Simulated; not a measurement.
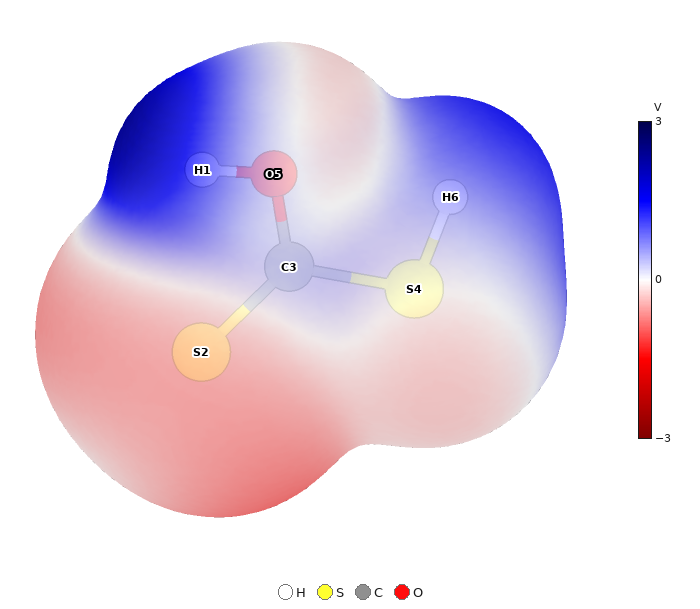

Figure. CH2OS2. The electrostatic potential painted on the density surface at 0.001 e/bohr³, seen at a tilt; the colour scale runs from red (negative) to blue (positive).

The product side of a reaction path; geometry: PBE0-D4/def2-TZVP.

Level of theory: RKS PBE0-D4/def2-TZVPP.

```yaml
atoms:
  - { symbol: H, position_ang: [1.0951, 0.4110, 1.3263] }
  - { symbol: S, position_ang: [1.3920, 0.8681, -1.1768] }
  - { symbol: C, position_ang: [0.2271, 0.1540, -0.2936] }
  - { symbol: S, position_ang: [-1.2055, -0.5061, -1.0145] }
  - { symbol: O, position_ang: [0.2621, 0.0119, 1.0303] }
  - { symbol: H, position_ang: [-1.7707, -0.9389, 0.1283] }
```

> Where is the surface potential most negative and most positive?

The most negative region (about −0.9 V, or −21 kcal/mol for a unit charge) lies over S2, the most positive (about +2.3 V, or +53 kcal/mol for a unit charge) over H1.

Run time: the PBE0-D4/def2-TZVPP run behind this (6 atoms in its input) took 2.8 s of wall time on 2 threads of Arm Neoverse V1. The command was `dft run in.yaml --threads 2 --pin off --events-out ev --progress --plain --max-ram 4352MiB`. The host was shared, and the program was a development build.
